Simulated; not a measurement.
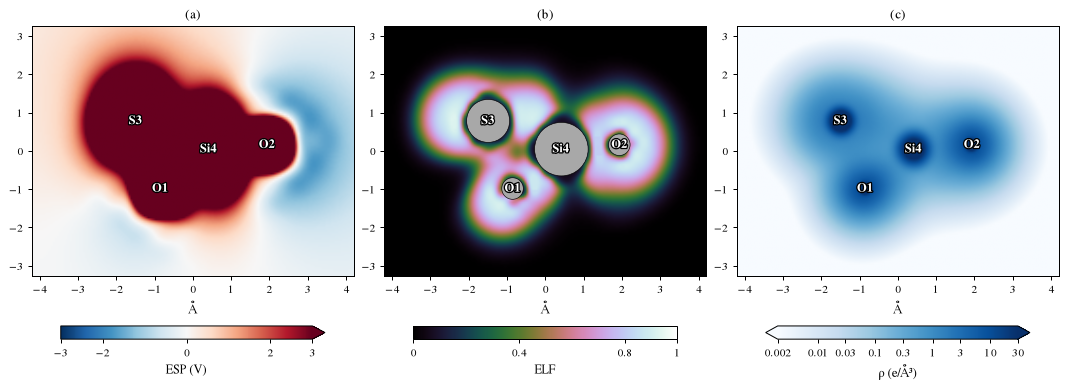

Figure. O2SSi (SMILES O=[Si]1OS1). (a) electrostatic potential; (b) electron localisation function; (c) electron density on the molecular plane. Grey discs cover the atomic cores in the ELF map.

Geometry: PBE0-D3(BJ)/def2-SVP.

Theory: isolated molecule in a Gaussian basis; Kohn-Sham density functional theory, functional PBE0.

### What does the map show?

The plane passes through O, S and Si nuclei.
Si–O (1.52 Å): ρ at the midpoint is about 1.5 e/Å³; the ELF peaks at about 0.80 between the atoms, as expected for a polar covalent bond.
S–O (1.88 Å): ρ is about 0.94 e/Å³ halfway; the ELF peaks at about 0.75 between the atoms.
Si–S (2.05 Å): the density is about 0.85 e/Å³ at the midpoint; the ELF peaks at about 0.80 between the atoms, as expected for localised, covalent bonding.
Si–O (1.64 Å): ρ at the midpoint is about 1.2 e/Å³; the ELF peaks at about 0.85 between the atoms, as expected for a polar covalent bond.
The ELF also peaks beside O1, O2 and S3, away from the bonds: lone-pair regions.
Outside the dense part of the molecule the potential is most negative (−1.8 V) near O2.

Time and hardware: the run behind this (4 atoms in its input) took 13 s on one thread of AMD EPYC (Zen 3). Command: `dft run input.yaml --threads 1 --pin off --max-ram 2610MiB --events-out events.jsonl --progress --plain --runs-dir runs`. The host was shared, and the program was a development build.
